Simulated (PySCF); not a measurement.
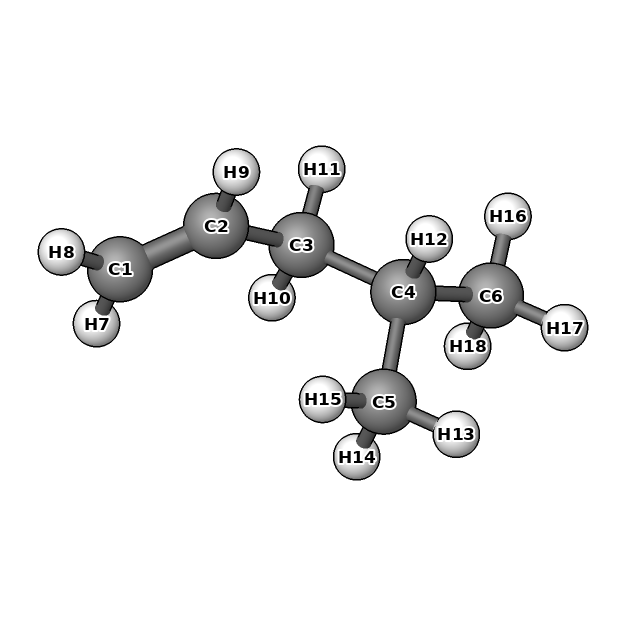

The thickness of each stick grows with its Mayer bond order. The computed structure is the end point of a PBE0-D3(BJ)/def2-TZVP optimisation. No frequency run is at hand to confirm it as a minimum. Method: PBE0/pcSseg-2 (PySCF 2.14.0).

List the Mayer bond orders of C1–C2, C2–C3, C3–C4, C4–C5, C4–C6 (bonds between heavy atoms, one of each equivalent set).

```json
{"bond": "C1–C2", "Mayer order": "1.93", "length (Å)": "1.326"}
{"bond": "C2–C3", "Mayer order": "0.97", "length (Å)": "1.491"}
{"bond": "C3–C4", "Mayer order": "0.94", "length (Å)": "1.532"}
{"bond": "C4–C5", "Mayer order": "0.98", "length (Å)": "1.521"}
{"bond": "C4–C6", "Mayer order": "0.98", "length (Å)": "1.521"}
```

Timing: the PBE0/pcSseg-2 NMR shielding run behind this (18 atoms in its input) needed 3.5 min of wall time on 2 threads of Intel Xeon at 2.5 GHz, with a peak memory of 2.7 GiB. The host was shared with other jobs.
